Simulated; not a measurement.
Si2H3F3 (SMILES F[Si](F)(F)[SiH3]): the energy, rung by rung

Si2H3F3 has 8 atoms, charge 0, and is taken as a singlet. As SMILES, `F[Si](F)(F)[SiH3]`. Geometry: optimised at r2SCAN/def2-SVP.

```jsonl
{"atom": "F", "x (Å)": "1.3219", "y (Å)": "-1.0568", "z (Å)": "1.5289"}
{"atom": "Si", "x (Å)": "0.5324", "y (Å)": "-0.9868", "z (Å)": "0.1280"}
{"atom": "F", "x (Å)": "-0.5000", "y (Å)": "-2.2216", "z (Å)": "0.1070"}
{"atom": "F", "x (Å)": "1.6121", "y (Å)": "-1.2559", "z (Å)": "-1.0351"}
{"atom": "Si", "x (Å)": "-0.5501", "y (Å)": "1.0493", "z (Å)": "-0.1525"}
{"atom": "H", "x (Å)": "-1.5308", "y (Å)": "1.2303", "z (Å)": "0.9564"}
{"atom": "H", "x (Å)": "0.4641", "y (Å)": "2.1422", "z (Å)": "-0.1228"}
{"atom": "H", "x (Å)": "-1.2573", "y (Å)": "1.0423", "z (Å)": "-1.4655"}
```

Each level gives the dissociation energy of the Si5–Si2 bond into doublet SiH3 and doublet SiF3 (shapes relaxed at r2SCAN/def2-SVP, no zero-point term) (eV). The values are calculated.

| level | kind | program | value (eV) | CPU time (all runs) |
| --- | --- | --- | --- | --- |
| HF/def2-SVP | Hartree–Fock | unnamed code | 2.82 | 1.1 s |
| PBE/def2-SVP | GGA | unnamed code | 3.53 | 3.1 s |
| r2SCAN/def2-SVP | meta-GGA | unnamed code | 3.46 | 8.2 s |
| B3LYP/def2-SVP | global hybrid | unnamed code | 3.51 | 4.4 s |
| wB97M-V/def2-SVP | range-separated hybrid | unnamed code | 3.83 | 20 s |
| MP2/def2-SVP | perturbation theory | unnamed code | 3.45 | 1.4 s |

The values span 2.82 to 3.83 eV. Hartree–Fock misses the correlation of the electron pair that is broken and comes out low. Measured bond enthalpies also hold zero-point and thermal terms, a few tenths of an eV less. CPU times are rough (shared hosts): they show what a rung costs within a factor of a few.

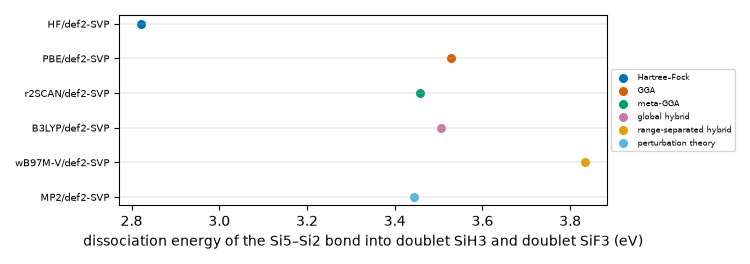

The values of the table, level by level.

Hardware used for the timed runs behind this: one thread of Arm Neoverse V2. The machines were shared with other jobs. The program was a development build.
